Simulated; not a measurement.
## Electronic structure of C₃H₆Si (SMILES CC1=C[SiH2]1) in real space

The calculation's input:

```
crystal:
  periodic: [false, false, false]
  atoms:
    - { symbol: C, position_ang: [-0.82674, 0.85646, -1.05464] }
    - { symbol: C, position_ang: [-0.09986, 0.00126, -0.08709] }
    - { symbol: C, position_ang: [-0.15494, -1.25958, 0.36407] }
    - { symbol: Si, position_ang: [1.22315, -0.32237, 1.18683] }
    - { symbol: H, position_ang: [-0.77037, 0.4205, -2.05271] }
    - { symbol: H, position_ang: [-1.87973, 0.92052, -0.77791] }
    - { symbol: H, position_ang: [-0.41267, 1.86263, -1.08901] }
    - { symbol: H, position_ang: [-0.76421, -2.12712, 0.18057] }
    - { symbol: H, position_ang: [1.07829, 0.17434, 2.54798] }
    - { symbol: H, position_ang: [2.60708, -0.52664, 0.7819] }
basis:
  gaussian: { orbitals: def2-SVP }
hamiltonian:
  xc: b3lyp
relax:
  f_tol: 0.015
  max_steps: 40
output:
  orbitals: {}
```

Launched as:

```sh
dft run input.yaml --threads 1 --pin off --max-ram 2048MiB --backend cpu --events-out ev --progress --plain --runs-dir out
```

The fields are those of the relaxed geometry.

The calculation used RKS B3LYP/def2-SVP.

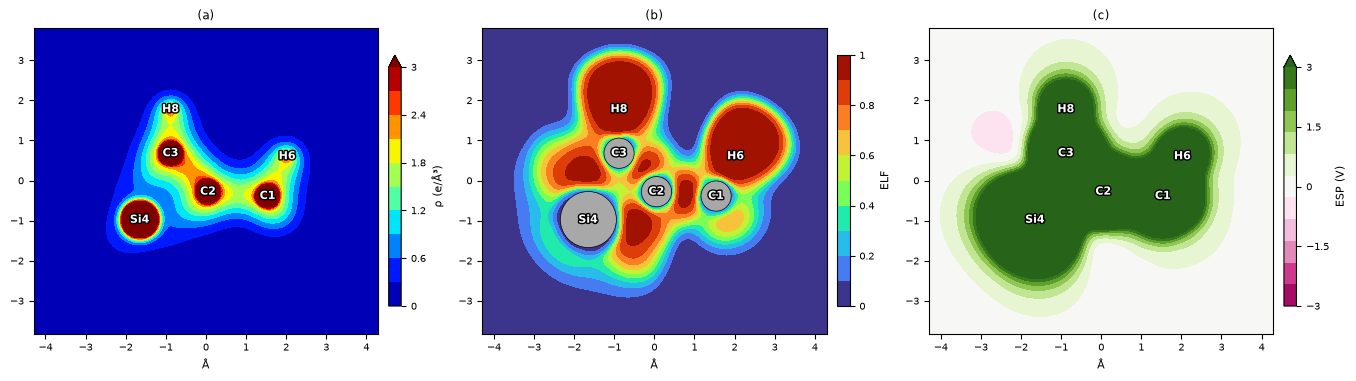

Figure 1. (a) electron density; (b) electron localisation function; (c) molecular electrostatic potential on the plane of atoms C1, C2 and C3. Grey discs cover the atomic cores in the ELF map.

> What do the fields say about this system?

- The section cuts through C, Si and H sites.
- C–C (1.34 Å): the density is about 2.2 e/Å³ at the midpoint; the ELF peaks at about 0.90 between the atoms (a multiple bond).
- C–Si (1.82 Å): ρ at the midpoint is about 0.87 e/Å³; the ELF peaks at about 0.80 between the atoms, as expected for a covalent bond.
- C–H (1.09 Å): ρ at the midpoint is about 1.9 e/Å³; the ELF climbs to about 1 towards the hydrogen, as it does in any bond to H; a covalent bond by its length.
- C–C (1.49 Å): ρ is about 1.7 e/Å³ halfway; the ELF peaks at about 0.95 between the atoms; localised, covalent bonding.
- In this plane, outside the dense part of the molecule, the potential is most negative (−0.5 V) near C3.

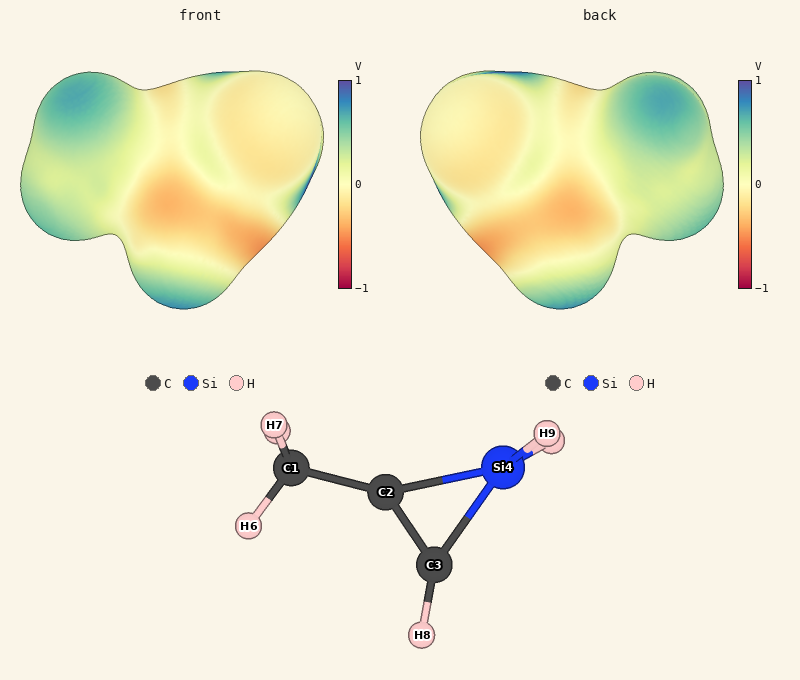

Figure 2. The electrostatic potential painted on the density surface at 0.002 e/bohr³, seen from the front and from behind; the colour scale runs from red (negative) to blue (positive). The bare structure is drawn below in the same view.

> Which sites attract a positive test charge, and which a negative one?

A positive charge is drawn to the negative regions and a negative charge to the positive ones. The most negative region (about −0.4 V) lies over C3, the most positive (about +0.9 V) over Si4.

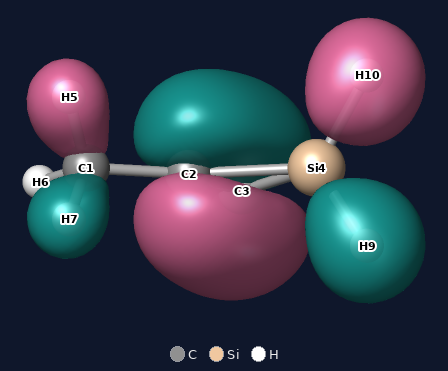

Figure 3. The HOMO−1 at ±0.1 Å⁻³ᐟ² (teal and pink are the two phases), seen from one side.

> Where does this orbital lie, and at what energy?

It lies mainly on C3 (about 35 %), C2 (about 25 %), Si4 (about 15 %), H9 (about 10 %) and H10 (about 10 %). Its energy is −7.42 eV.

Run time: the B3LYP/def2-SVP relaxation behind this (10 atoms in its input) took 38 s (wall time) on one thread (processor not recorded). The program was a development build.
